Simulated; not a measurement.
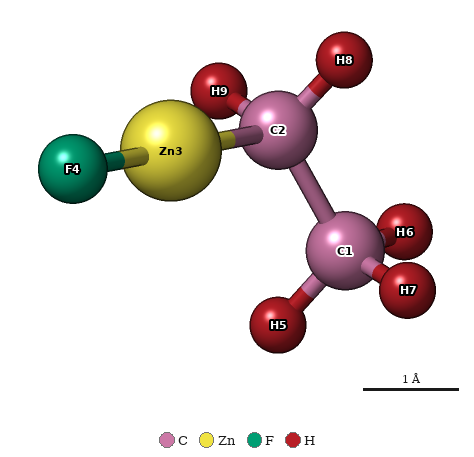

**Figure 1.** The structure (ball-and-stick view, seen at a tilt; atoms are numbered from 1 in the order of the input). Sticks mark near contacts.

# Energy and gradient calculation of C2H5FZn

System: C2H5FZn, SMILES C[CH2][Zn][F].
Method: PBE0-DH/3-21G, RKS.

A bond length was changed on purpose from its optimised value. Figures and captions count atoms from 1; the log counts them from 0 in places.

## Input
```yaml
basis:
  gaussian: {orbitals: 3-21G.json}
crystal:
  periodic: [false, false, false]
  atoms:
    - {symbol: C, position_ang: [-0.312980, 1.095605, 0.007385]}
    - {symbol: C, position_ang: [-0.010680, -0.270895, 0.616785]}
    - {symbol: Zn, position_ang: [0.731420, -1.568595, -0.600515]}
    - {symbol: F, position_ang: [1.407920, -2.753595, -1.707415]}
    - {symbol: H, position_ang: [-1.038280, 1.030505, -0.807115]}
    - {symbol: H, position_ang: [-0.730280, 1.776805, 0.756085]}
    - {symbol: H, position_ang: [0.583220, 1.572405, -0.396515]}
    - {symbol: H, position_ang: [0.658500, -0.177700, 1.406900]}
    - {symbol: H, position_ang: [-0.918480, -0.711595, 1.040185]}
hamiltonian: {xc: {name: PBE0-DH}}
output: {forces: true}
```

Command:
```bash
dft run job.yaml --threads 1 --pin off --max-ram 2610MiB --events-out events.jsonl --progress --plain --runs-dir runs
```

## Log
```
Functional definition: PBE0-DH
  name "PBE0-DH"
  parameter a = 1/2
  parameter c = 1/8
  exchange = (1 - a)*pbe_x + a*exact_x
  correlation = (1 - c)*pbe_c + c*(mp2_os + mp2_ss)
710 factors; integrals over basis functions are off by at most 8.7e-4 eV
mean field evaluation 1: about -53008.4250 eV, gradient 5.0e1 eV
mean field evaluation 2: about -53008.5791 eV, gradient 5.0e1 eV
mean field evaluation 4: about -53012.9099 eV, gradient 6.0e0 eV
mean field evaluation 8: about -53012.9901 eV, gradient 4.9e-1 eV
mean field evaluation 16: about -53012.9905 eV, gradient 4.5e-5 eV
mean field -53012.99053482 eV, -1948.1914686590 hartree, gradient 8.3e-7 eV, S^2 0.000000; 0 other end points of the search recorded, 0 dependent functions left out
8 core orbitals not correlated: weight in the atoms' cores, before any rotation towards them, 1.000 or more for the frozen orbitals, at most 0.000 for the correlated occupied ones
reference -53012.99056182 eV, -1948.1914696513 hartree; 20, 20 occupied and 38, 38 virtual orbitals, 710 factors
second order -18.83053436 eV of doubles, -0.00000000 eV of singles
the calculation of the forces begins
Total energy: -53015.34437862 eV, -1948.2779708230 hartree
Atom 0 at    -0.312980     1.095605     0.007385 Å, force    -0.095130     0.128847    -0.040486 eV/Å
Atom 1 at    -0.010680    -0.270895     0.616785 Å, force    -0.640694    -1.520234    -2.455989 eV/Å
Atom 2 at     0.731420    -1.568595    -0.600515 Å, force     0.088559    -0.125018    -0.313085 eV/Å
Atom 3 at     1.407920    -2.753595    -1.707415 Å, force    -0.672912     1.166095     1.124075 eV/Å
Atom 4 at    -1.038280     1.030505    -0.807115 Å, force    -0.001651    -0.040291     0.010224 eV/Å
Atom 5 at    -0.730280     1.776805     0.756085 Å, force     0.007366    -0.021925     0.000740 eV/Å
Atom 6 at     0.583220     1.572405    -0.396515 Å, force     0.036401    -0.041752     0.017620 eV/Å
Atom 7 at     0.658500    -0.177700     1.406900 Å, force     1.338569     0.326369     1.675889 eV/Å
Atom 8 at    -0.918480    -0.711595     1.040185 Å, force    -0.060508     0.127909    -0.018988 eV/Å
Dipole moment:    -0.168169     0.301105     0.286672 e Å
```

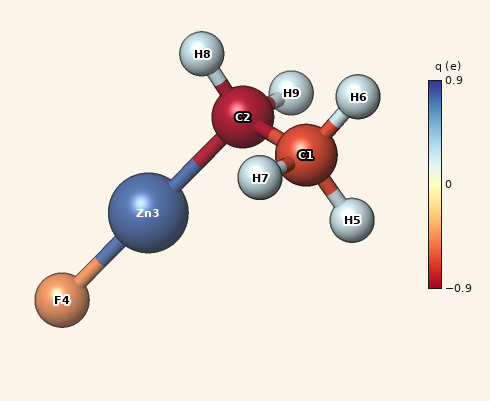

**Figure 2.** Mulliken charges, as the colour of each atom (ball-and-stick view, seen at a tilt; atoms are numbered from 1 in the order of the input). By element: C −0.86 to −0.64, Zn +0.77, F −0.45 and H +0.22 to +0.27 e.

## Summary

- outcome: converged
- total energy: −1948.277971 hartree
- SCF energy: −1948.191470 hartree
- basis functions: 66
- largest force: 2.959 eV/Å
- SCF solution under orbital rotations: stable
- dipole moment: 2.15 D
- hardware: 1 thread of Intel Xeon @ 2.50GHz (Skylake/Cascade Lake), 189 GiB of memory available, shared host
- wall time: 12 s
- peak memory: 0.15 GiB
